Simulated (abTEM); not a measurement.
# How SiC diffracts electrons along [001]

SiC in the hexagonal space group P6₃mc; a = 3.101 Å and c = 15.219 Å. A parallel beam of 300 keV electrons enters along [001]; the intensities behind ever thicker crystals come from a multislice simulation (abTEM) with the atoms at rest. Each diffracted beam stands for itself alone; its equivalents by symmetry are as strong.

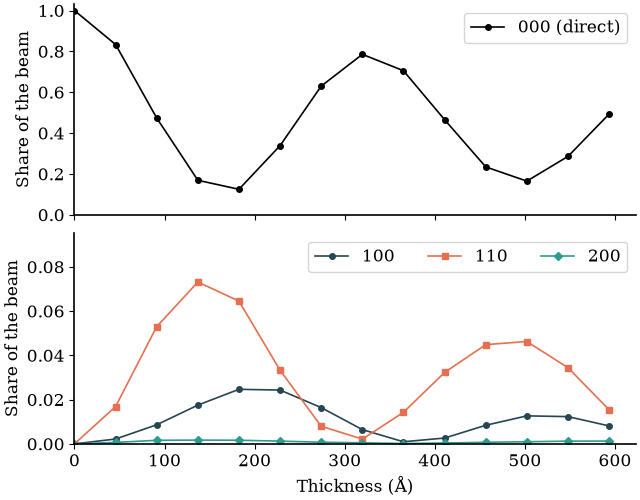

The direct beam falls to 12 % near 183 Å and is back at 79 % near 320 Å. This swing comes from repeated scattering: what leaves the direct beam returns to it further down. The strongest diffracted beam, 110, reaches 7.3 % at 137 Å. The potential includes the change by bonding. With free atoms instead, the largest difference among the thicknesses shown is on 000 at 411 Å: 46.7 instead of 46.5 %.

Cost of the run (abTEM, diffraction pattern, SiC): 7.8 s of wall time on 1 thread of Arm Neoverse V2, shared host.
